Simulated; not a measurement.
# Ba3PbO (Pm-3m): a soft mode frozen in

Which phase does Ba3PbO (Pm-3m) fall into along its unstable mode, and how much energy does it gain?

Program: an electronic-structure code. Level of theory: DFT PBEsol, scalar-relativistic, plane waves, PAW; PAW set soft_1. Results are calculated unless marked as measured.

## Step 1: Starting point

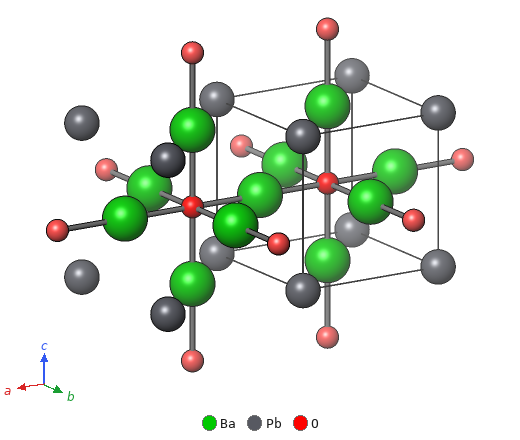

The starting structure, seen from a free direction (barium green, lead dark grey, oxygen red). 2×1×1 cells are drawn. Some periodic images of atoms are drawn too.

Coordinates:

```cif
data_structure
_symmetry_space_group_name_H-M 'Pm-3m'
_symmetry_Int_Tables_number 221
_cell_length_a 5.4137
_cell_length_b 5.4137
_cell_length_c 5.4137
_cell_angle_alpha 90.000
_cell_angle_beta 90.000
_cell_angle_gamma 90.000
_cell_volume 158.67
loop_
_atom_site_label
_atom_site_type_symbol
_atom_site_symmetry_multiplicity
_atom_site_Wyckoff_symbol
_atom_site_fract_x
_atom_site_fract_y
_atom_site_fract_z
_atom_site_occupancy
Ba1 Ba 3 c 0.00000 0.50000 0.50000 1
Pb1 Pb 1 a 0.00000 0.00000 0.00000 1
O1 O 1 b 0.50000 0.50000 0.50000 1
```

## Step 2: The dispersion

The cell comes from relaxations at this level that are not shown. Stability and thermal properties need the whole zone. Linear response on a 2×2×2 q mesh gives force constants as far as a supercell of that size would.

input.yaml

```yaml
crystal:
  lattice:
    - [5.4137135094, 0.0, 0.0]
    - [0.0, 5.4137135094, 0.0]
    - [0.0, 0.0, 5.4137135094]
  atoms:
    - { symbol: Ba, position: [0.0, 0.5, 0.5] }
    - { symbol: Ba, position: [0.5, 0.0, 0.5] }
    - { symbol: Ba, position: [0.5, 0.5, 0.0] }
    - { symbol: Pb, position: [0.0, 0.0, 0.0] }
    - { symbol: O, position: [0.5, 0.5, 0.5] }
kpoints:
  mp_grid: { grid: [8, 8, 8] }
hamiltonian:
  xc: pbesol
  pseudopotentials: { kind: paw, paw: { folder: soft_1 }, xc_functional: pbe }
scf:
  occupations: { method: methfessel_paxton, width: 0.2 }
output:
  eigenvalues: true
phonons:
  method: dfpt
  qmesh: [2, 2, 2]
  temperatures: { t_max: 1000, t_step: 50 }
  qpath:
    path:
      - [[0.0, 0.0, 0.0], [0.0, 0.5, 0.0], [0.5, 0.5, 0.0], [0.0, 0.0, 0.0], [0.5, 0.5, 0.5], [0.0, 0.5, 0.0]]
      - [[0.5, 0.5, 0.5], [0.5, 0.5, 0.0]]
    npoints: 10
```

Launch:

```
$ dft run input.yaml --threads 4 --pin off --max-ram 10240MiB --backend cpu --events-out ev --progress --plain --runs-dir out
```

Numbers of over 12 decimals in the logs are rounded to 6 here.

The program printed:

```text
Engine: dft, aarch64-unknown-linux-gnu
Pseudopotentials: kind: paw
Pseudopotential: Ba, paw, valence charge 10, recommended cutoff 420 eV (normal), soft_1/Ba.paw
Pseudopotential: Pb, paw, valence charge 14, recommended cutoff 420 eV (normal), soft_1/Pb.paw
Pseudopotential: O, paw, valence charge 6, recommended cutoff 420 eV (normal), soft_1/O.paw
Functional definition: PBEsol
  exchange = pbesol_x
  correlation = pbesol_c
Crystal: 5 atoms, lattice volume = 158.667 Å³
Basis set: ecut = 420 eV, 3071 PW (Γ), exchange–correlation on 80×80×80 points (8 copies of the dense FFT grid, shifted against one another)
Bands: 30, of which v1, the nominal top of the filled ones, is band 25 counted from 1 (24 counted from 0)
Symmetry: 48 space group operations
k-points: 35 of 512
Non-local potential: Ba, projectors of the file, l = 0: 3, l = 1: 2, l = 2: 2, l = 3: 2
Non-local potential: Pb, projectors of the file, l = 0: 2, l = 1: 2, l = 2: 2, l = 3: 1
Non-local potential: O, projectors of the file, l = 0: 2, l = 1: 2, l = 2: 1
PAW form: soft (Blöchl's): semilocal exchange-correlation on the pseudo side does not see the compensation charge
PAW frozen core: Ba, regenerated for the run's functional, and the local potential with it (the file was generated under x = pbe(κ = 0.804, μ = 0.219515), c = pbe(β = 0.066725))
PAW frozen core: Pb, regenerated for the run's functional, and the local potential with it (the file was generated under x = pbe(κ = 0.804, μ = 0.219515), c = pbe(β = 0.066725))
PAW frozen core: O, regenerated for the run's functional, and the local potential with it (the file was generated under x = pbe(κ = 0.804, μ = 0.219515), c = pbe(β = 0.066725))
PAW one-centre angular grid: Ba, 194 points (default); XC on 64 Gauss nodes
PAW one-centre angular grid: Pb, 590 points (default); XC on 64 Gauss nodes
PAW one-centre angular grid: O, 110 points (default); XC on 64 Gauss nodes
Initial density: superposition of atomic densities (chi_scale 0.1, normalization cell, long waves kept (reshape's long-wave potential 0.00 eV rms))
Initial wavefunctions: pseudopotential atomic-orbital guess
Functional: x = pbesol(κ = 0.804, μ = 0.123457), c = pbesol(β = 0.046)
SCF iter   1: F=—  HF=-29914.602267 eV  |F-HF|=—  |Δ(HF+E_count)|=         —  Δρ=9.55e-2  dr2=1.76e1  ethr=3.10e-3  ⟨swp⟩=11.2  Hψ=12838  notcnv=0
automatic band count: the SCF goes on with 35 bands, as 30 were too few: they end inside the smearing window of the response
preconditioner: auto → Kerker (q_TF=auto, 2.251 Å⁻¹)  [metal: Δε(μ)=0.015 eV  Ē_g=12.243 eV  σ=0.200 eV  W_gap=0.06  n_scr=26 (ndim 8)  ℏωp=19.6 eV  f_vac=0.000  D(μ)=2.37/eV (n_scr^D=18)]
SCF iter   2: F=—  HF=-29911.444222 eV  |F-HF|=—  |Δ(HF+E_count)|=    3.16e0  S|Δr|=    0.00e0  Δρ=2.87e-2  dr2=2.18e0  ethr=3.10e-3  ⟨swp⟩=3.0  Hψ=2891  notcnv=0  defer=113
SCF iter   3: F=—  HF=-29911.003640 eV  |F-HF|=—  |Δ(HF+E_count)|=   4.41e-1  S|Δr|=    0.00e0  Δρ=7.66e-3  dr2=1.57e-1  ethr=3.10e-3  ⟨swp⟩=2.5  Hψ=2253  notcnv=0  defer=112
SCF iter   4: F=—  HF=-29910.978467 eV  |F-HF|=—  |Δ(HF+E_count)|=   2.52e-2  S|Δr|=    0.00e0  Δρ=1.83e-3  dr2=1.17e-2  ethr=3.14e-4  ⟨swp⟩=3.1  Hψ=2378  notcnv=0  defer=108
SCF iter   5: F=—  HF=-29910.976954 eV  |F-HF|=—  |Δ(HF+E_count)|=   1.51e-3  S|Δr|=    0.00e0  Δρ=7.01e-4  dr2=3.03e-3  ethr=2.34e-5  ⟨swp⟩=2.0  Hψ=1339  notcnv=0  defer=108
SCF iter   6: F=—  HF=-29910.976344 eV  |F-HF|=—  |Δ(HF+E_count)|=   6.10e-4  S|Δr|=    0.00e0  Δρ=2.82e-4  dr2=3.58e-4  ethr=6.05e-6  ⟨swp⟩=2.3  Hψ=1522  notcnv=0  defer=108
SCF iter   7: F=—  HF=-29910.976228 eV  |F-HF|=—  |Δ(HF+E_count)|=   1.16e-4  S|Δr|=    0.00e0  Δρ=1.73e-4  dr2=1.03e-4  ethr=7.15e-7  ⟨swp⟩=2.2  Hψ=1786  notcnv=0  defer=108
SCF iter   8: F=—  HF=-29910.976208 eV  |F-HF|=—  |Δ(HF+E_count)|=   2.02e-5  S|Δr|=    0.00e0  Δρ=3.92e-5  dr2=6.90e-6  ethr=2.07e-7  ⟨swp⟩=2.0  Hψ=1213  notcnv=0  defer=108
SCF iter   9: F=—  HF=-29910.976207 eV  |F-HF|=—  |Δ(HF+E_count)|=   1.20e-6  S|Δr|=    0.00e0  Δρ=6.86e-6  dr2=8.30e-8  ethr=1.38e-8  ⟨swp⟩=2.5  Hψ=1765  notcnv=0  defer=108
SCF iter  10: F=—  HF=-29910.976206 eV  |F-HF|=—  |Δ(HF+E_count)|=   1.19e-6  S|Δr|=    0.00e0  Δρ=1.36e-6  dr2=3.39e-9  ethr=1.66e-10  ⟨swp⟩=2.2  Hψ=1711  notcnv=0  defer=108
SCF iter  11: F=—  HF=-29910.976206 eV  |F-HF|=—  |Δ(HF+E_count)|=  2.36e-10  S|Δr|=    0.00e0  Δρ=2.68e-7  dr2=1.35e-10  ethr=6.78e-12  ⟨swp⟩=2.0  Hψ=1852  notcnv=0  defer=108
SCF iter  12: F=-29910.976206 eV  HF=-29910.976206 eV  |F-HF|=3.64e-12  |Δ(HF+E_count)|=  3.64e-12  S|Δr|=    0.00e0  Δρ=6.83e-8  dr2=8.81e-12  ethr=1.00e-12  ⟨swp⟩=13.9  Hψ=8094  notcnv=0
SCF 1 converged in 12 iterations: F = -29910.976206 eV  dr2 = 8.81e-12
  greatest PAW one-centre occupation: 0.976 electrons in one spin orbital (limit 2), on the Pb atom at site 3 (counted from 0), in its partial waves of l = 2
Initial density: read from a saved state, or passed on in memory by an earlier SCF of this step, an earlier step, the calling program or the single point that the run made first
iter 1 solved again at ethr=3.23e-7 eV; its pass at ethr=3.10e-3 eV (dr2=1.61e-4 eV) is discarded
SCF iter   1: F=—  HF=-29910.976206 eV  |F-HF|=—  |Δ(HF+E_count)|=         —  Δρ=4.40e-7  dr2=3.85e-10  ethr=3.23e-7  ⟨swp⟩=3.8  Hψ=8443  notcnv=0
eigensolver tolerance schedule: the retry pair's looser diagonalisation over-reported the residual by 419301.05 of it (diagonalisation noise at an unbounded share of the residual, at the tolerance the schedule requests for it); recorded, not acted on — ethr = c·dr2/N_el stays at c = 1.0e-1
preconditioner: auto → Kerker (q_TF=auto, 2.251 Å⁻¹)  [metal: Δε(μ)=0.104 eV  Ē_g=12.363 eV  σ=0.200 eV  W_gap=0.38  n_scr=26 (ndim 8)  ℏωp=19.6 eV  f_vac=0.000  D(μ)=0.46/eV (n_scr^D=0)]
SCF iter   2: F=—  HF=-29910.976206 eV  |F-HF|=—  |Δ(HF+E_count)|=   7.23e-7  S|Δr|=    0.00e0  Δρ=2.49e-7  dr2=9.86e-11  ethr=1.00e-12  ⟨swp⟩=4.2  Hψ=3085  notcnv=0
SCF iter   3: F=—  HF=-29910.976206 eV  |F-HF|=—  |Δ(HF+E_count)|=  1.09e-11  S|Δr|=    0.00e0  Δρ=1.19e-7  dr2=2.42e-11  ethr=1.00e-12  ⟨swp⟩=1.0  Hψ=1050  notcnv=0
SCF iter   4: F=—  HF=-29910.976206 eV  |F-HF|=—  |Δ(HF+E_count)|=  7.28e-12  S|Δr|=    0.00e0  Δρ=8.00e-8  dr2=1.17e-11  ethr=1.00e-12  ⟨swp⟩=2.3  Hψ=2060  notcnv=0
SCF iter   5: F=-29910.976206 eV  HF=-29910.976206 eV  |F-HF|=1.82e-11  |Δ(HF+E_count)|=  7.28e-12  S|Δr|=    0.00e0  Δρ=1.52e-8  dr2=6.28e-13  ethr=1.00e-12  ⟨swp⟩=3.0  Hψ=2165  notcnv=0
SCF 2 converged in 5 iterations: F = -29910.976206 eV  dr2 = 6.28e-13
phonons: the bands overlap, so this run is a metal and interpolates without the dipole-dipole term. If the crystal is really an insulator or semiconductor, its LO-TO splitting is missing
NSCF: frozen V_eff on 35 k-points
WARN: eigensolver did not converge in 10 slots of this pass, the one above among them; of largest residual over every band (k=34): 1 band(s) unlocked (lowest unlocked band 34, counted from 0; max residual 3.45e-4 eV among the unlocked bands, 3.45e-4 eV over every band); of lowest unlocked band (k=3): band 34
NSCF: frozen V_eff on 125 k-points
DFPT response loops at q = (0, 0, 0) (fractional): preconditioner auto → Kerker (q_TF=auto, 2.251 Å⁻¹) (partly filled bands, converged f_vac=0.000); β = 1.00, the filter's whole step (`scf.mixing.beta` (0.50) is not read by the response loops under this deck's `scf.mixing.preconditioner`; to damp them name `kerker` or `kerker_dos`, under which they read `scf.mixing.beta`, and type it under 1.00, their step now; both keys bind the ground state too); Broyden in place of MSR1
NSCF: frozen V_eff on 250 k-points
DFPT response loops at q = (0, 0, -0.5) (fractional): mixed as the last ones told, above
NSCF: frozen V_eff on 250 k-points
DFPT response loops at q = (0, -0.5, -0.5) (fractional): mixed as the last ones told, above
NSCF: frozen V_eff on 250 k-points
DFPT response loops at q = (-0.5, -0.5, -0.5) (fractional): mixed as the last ones told, above
SCF converged after 12 iterations
Stability not checked: this state was not tested for a lower state beside it, because cold or Methfessel-Paxton smearing, or corrected tetrahedra, fill the levels in a way that the test cannot read (fill_not_monotonic; see scf.lower_state_search)
Free energy (F): -29910.976206 eV
Harris-Foulkes:  -29910.976206 eV  (|F-HF|=3.64e-12)
Internal energy: -29910.979865 eV  (E = F + TS)
E sigma→0 (E₀):  -29910.977120 eV
Entropy (-TS):   0.003659 eV (0.732 meV/atom)
Fermi energy:    9.695484 eV
--- Per-component energies (eV) ---
  E_band       = -159.263017
  E_kinetic    = 943.365577
  E_local      = -2419.919661  (includes V_loc(G=0)·N_el)
  E_nonlocal   = 644.474138
  E_hartree    = 868.044351
  E_xc         = -864.364902
  E_vxc        = -613.779265  (∫ρ·V_xc dr)
  E_paw        = -25735.005023  (= ΣΔE_a)
  E_vpaw       = -449.493224  (= ΣTr[D̂ρ^β])
  E_aug_tail   = 0.000730  (compensation charges beyond the density's cutoff)
  E_ewald      = -3348.126844
  E_core_change = 0.551771  (= ΣΔE_core)
  E_smearing   = 0.003659  (= −TS)
  E_closure    = -0.000000  (closes the sum)
  Σ components = -29910.976206   (vs F -29910.976206, Δ=0.00e0)
--- Band table (eV; the first three rows and the last of 35) ---
  k-point 0: bands = [... 21 lower, 6.9764, 9.5505, 9.5505, 9.8106, 9.8106, 9.8106, 10.2757, 10.2757, ... 6 higher]
  k-point 1: bands = [... 21 lower, 6.9601, 9.0825, 9.6501, 9.6501, 9.6927, 9.8525, 10.1869, 10.5106, ... 6 higher]
  k-point 2: bands = [... 21 lower, 6.9244, 8.3019, 9.3921, 9.3921, 9.9661, 10.0956, 10.5287, 11.0442, ... 6 higher]
  k-point 34: bands = [... 21 lower, 5.3068, 9.6452, 9.6452, 9.6452, 10.6970, 10.6970, 10.6970, 11.9388, ... 6 higher]
--- Phonons (Γ-DFPT): 4 representative perturbations + reference (Σ response iterations 12) ---
  ASR residual: 6.870e-5 → 0.000e0 eV/Å²; symmetrization residual: 7.020e-6 eV/Å²
  ASR residual per site (eV/Å²): 7.50e-6 7.50e-6 7.50e-6 1.23e-5 6.87e-5
  Γ frequencies (cm⁻¹): 0.00 0.00 0.00 41.36 41.36 41.36 53.49 53.49 53.49 107.18 107.18 107.18 155.20 155.20 155.20
--- Phonons (arbitrary-q DFPT): 4 irreducible q on the 2×2×2 mesh ---
  q = [0.0000, 0.0000, 0.0000] (star 1, of the zone-centre solve; hermiticity 3.55e-6, symmetrization 6.57e-12): -0.00 -0.00 -0.00 41.36 41.36 41.36 53.49 53.49 53.49 107.18 107.18 107.18 155.20 155.20 155.20
  q = [0.0000, 0.0000, -0.5000] (star 3, 9 solved perturbations in 975 linear systems a pass and spin channel, the states on 125 of 512 k-point pairs; hermiticity 3.10e-6, symmetrization 5.10e-12): 39.36 39.36 44.97 44.97 56.72 61.43 68.49 68.49 83.22 97.87 97.87 106.31 165.70 165.70 284.27
  q = [0.0000, -0.5000, -0.5000] (star 3, 9 solved perturbations in 975 linear systems a pass and spin channel, the states on 125 of 512 k-point pairs; hermiticity 3.73e-6, symmetrization 4.25e-13): 17.53 54.67 55.50 55.50 57.31 62.75 62.75 66.93 66.93 87.87 99.45 133.82 173.09 274.14 274.14
  q = [-0.5000, -0.5000, -0.5000] (star 1, 4 solved perturbations in 350 linear systems a pass and spin channel, the states on 125 of 512 k-point pairs; hermiticity 3.51e-6, symmetrization 3.49e-12): -14.06 -14.06 -14.06 48.67 48.67 48.67 53.10 53.10 96.86 96.86 96.86 154.61 281.81 281.81 281.81
  sum rule: each row above includes the acoustic sum rule's correction from the zone centre's row sums; it moved no ω² by more than (1.08 cm⁻¹)²
  mesh force constants: q→R imaginary residual 5.29e-18; ASR residual 6.870e-5 → 0.000e0 eV/Å²; symmetrization residual 2.220e-15 eV/Å²
  interpolated dispersion: 62 rows × 15 modes
  density of states and harmonic sums: on the 12×12×12 q-mesh, interpolated from the force constants of a 2×2×2 supercell (no non-analytic term)
  largest difference from the sums on the solved wave vectors: F 2.14e-1 eV, S 2.76e-4 and C_V 6.21e-5 eV/K
  zero-point energy: 0.090700 eV/cell   skipped modes (ω ≤ 0): 12, of them read as no rigid motion or as one in doubt: 9 (2.720e-2 modes/cell left out, lowest -14.06 cm⁻¹)   left out of the sums: 1.93e-3 of the cell's modes: C_V's classical limit lies that fraction below 3 k_B per atom; for a crystal, a wire or a layer, F and S can be off by more, and a phonons.interpolated_qmesh denser along its periods is the remedy for the sampling
```

Run time: 7.6 min. Hardware: 4 threads of Arm Neoverse V1, shared host; peak memory 2 GiB.

In the SCF lines HF is the Harris–Foulkes energy and dr2 the Hartree energy of the density residual, in eV; the loop may stop once dr2 is under the threshold and the program's other checks hold. Hψ counts applications of the Hamiltonian.

Numbers from this step:

| Item | Value |
| --- | --- |
| volume per atom | 31.73 Å³ |
| gap on the k-mesh | 0 eV |
| sum-rule residual before enforcement | 6.87e-5 eV/Å² |
| lowest frequency on the path | -14.06 cm⁻¹ |
| point group | m-3m |
| highest frequency on the path or at a solved wavevector | 284.3 cm⁻¹ |
| highest optical mode at the zone centre (no LO-TO term) | 155.2 cm⁻¹ |
| lowest optical zone-centre mode | 41.36 cm⁻¹ |
| lowest mode on the q mesh (acoustic modes at Γ apart) | -14.06 cm⁻¹ |

Frequencies (cm⁻¹) solved at each irreducible wavevector; negative means imaginary. Frequencies by wavevector, by row:

```
q in reciprocal lattice units  star  mode 1  mode 2  mode 3  mode 4  mode 13  mode 14  mode 15
                        0 0 0     1       0       0       0    41.4    155.2    155.2    155.2
                     0 0 -0.5     3    39.4    39.4      45      45    165.7    165.7    284.3
                  0 -0.5 -0.5     3    17.5    54.7    55.5    55.5    173.1    274.1    274.1
               -0.5 -0.5 -0.5     1   -14.1   -14.1   -14.1    48.7    281.8    281.8    281.8
```

Interpolated from a 2×2×2 q mesh. Phonon branches along the path, in cm⁻¹:

```
    point  branch 1  branch 2  branch 3  branch 4  branch 12  branch 13  branch 14  branch 15
        Γ         0         0         0        41        107        155        155        155
        X        39        39        45        45        106        166        166        284
        M        18        55        56        56        134        173        274        274
        Γ         0         0         0        41        107        155        155        155
        R       -14       -14       -14        49        155        282        282        282
        X        39        39        45        45        106        166        166        284
jump to R       -14       -14       -14        49        155        282        282        282
        M        18        55        56        56        134        173        274        274
```

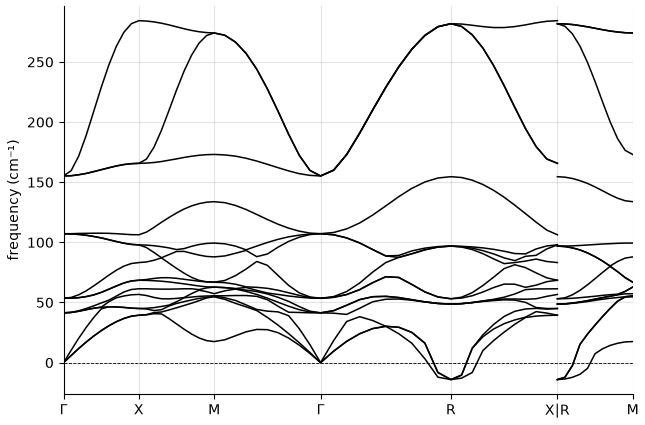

Phonon branches along the path.

Symmetry leaves 4 wavevectors to solve. The lowest mode among them, the acoustic zeros apart, lies at q = (-0.5, -0.5, -0.5) and is imaginary, 14.1i cm⁻¹, so the energy falls along it.

## Step 3: The mode frozen in, largest atomic shift 0 Å

The mode followed lies at q = (-0.5, -0.5, -0.5) with frequency 14.1i cm⁻¹ and is 3-fold degenerate, the softest among the wavevectors solved. At small amplitude the distorted cell has space group no. 74 by a symmetry search on the positions. The undistorted cell that holds it gives the zero of energy on the same k mesh.

System of this step: Ba3PbO. Symmetry: Pm-3m, No. 221, cubic system. Conventional cell: a = 5.414 Å, b = 5.414 Å, c = 5.414 Å, α = 90.00°, β = 90.00°, γ = 90.00°. Nearest to Ba lie 2 O at 2.71 Å. Nearest to Pb lie 12 Ba at 3.83 Å. Nearest to O lie 6 Ba at 2.71 Å. Farther neighbours and most contacts between anions are not listed.

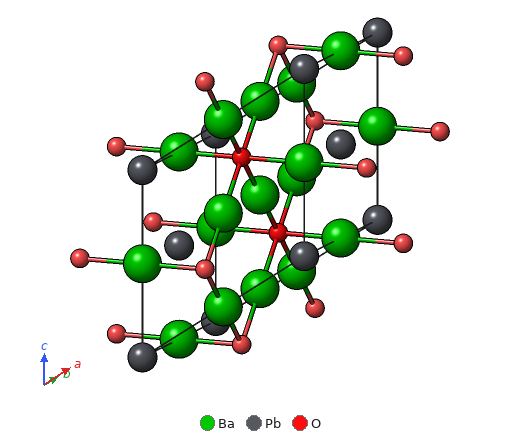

The cell of this step (barium green, lead dark grey, oxygen red). Some periodic images of atoms are drawn too.

input.yaml, the sections that differ from step 2:

```yaml
crystal:
  lattice:
    - [5.4137135094, 5.4137135094, 0.0]
    - [5.4137135094, 0.0, 5.4137135094]
    - [5.4137135094, 0.0, -5.4137135094]
  atoms:
    - { symbol: Ba, position: [0.5, 0.0, 0.5] }
    - { symbol: Ba, position: [0.5, 0.5, 0.0] }
    - { symbol: Ba, position: [0.0, 0.0, 0.5] }
    - { symbol: Ba, position: [0.0, 0.5, 0.0] }
    - { symbol: Ba, position: [0.5, 0.5, 0.5] }
    - { symbol: Ba, position: [0.5, 0.0, 0.0] }
    - { symbol: Pb, position: [0.0, 0.5, 0.5] }
    - { symbol: Pb, position: [0.0, 0.0, 0.0] }
    - { symbol: O, position: [0.5, 0.25, 0.75] }
    - { symbol: O, position: [0.5, 0.75, 0.25] }
output:
  forces: true
  stress: true
  eigenvalues: true
# kpoints, hamiltonian, scf: as in step 2
# phonons: removed
```

The program printed:

```text
[...]
Crystal: 10 atoms, lattice volume = 317.333 Å³
Basis set: ecut = 420 eV, 6183 PW (Γ), exchange–correlation on 108×108×108 points (8 copies of the dense FFT grid, shifted against one another)
Bands: 60, of which v1, the nominal top of the filled ones, is band 50 counted from 1 (49 counted from 0)
Symmetry: 96 space group operations
[...]
k-points: 29 of 512
[...]
k-point 0: bands = [... 46 lower, 9.6477, 9.6477, 9.6477, 9.8093, 9.8093, 9.8093, 10.2786, 10.2786, ... 6 higher]
  k-point 1: bands = [... 46 lower, 9.4372, 9.4401, 9.5377, 9.5377, 9.8432, 9.8432, 10.1678, 10.5137, ... 6 higher]
  k-point 2: bands = [... 46 lower, 9.2498, 9.2498, 9.3365, 9.3365, 10.0083, 10.0083, 10.4278, 10.9924, ... 6 higher]
  k-point 28: bands = [... 46 lower, 8.7490, 8.7490, 8.8096, 8.8096, 10.7502, 10.7502, 11.1061, 11.1061, ... 6 higher]
[key lines of the parts left out:]
SCF converged after 9 iterations
Free energy (F): -59821.952937 eV
Fermi energy:    9.680450 eV
P = ⅓ Tr σ = 0.0127 GPa (0.127 kbar)
```

Run time: 13 s. Hardware: 4 threads; peak memory 1.1 GiB; 52 s of CPU time.

Numbers from this step:

```
pressure                         : 0.01272 GPa
energy from the undistorted cell : 0 meV/atom
```

The run ends at a pressure of 0.01 GPa.

(Part 1 of 3 ends here.)

[Logs are printed without paths, hosts, clocks, repeated set-up lines and the standing remarks that a program may print on its own settings, such as how far it seeks lower states.]

[Hosts, paths, dates, database ids (printed as entryN), source tags and the programs' standing remarks are cut or masked in the printed files.]
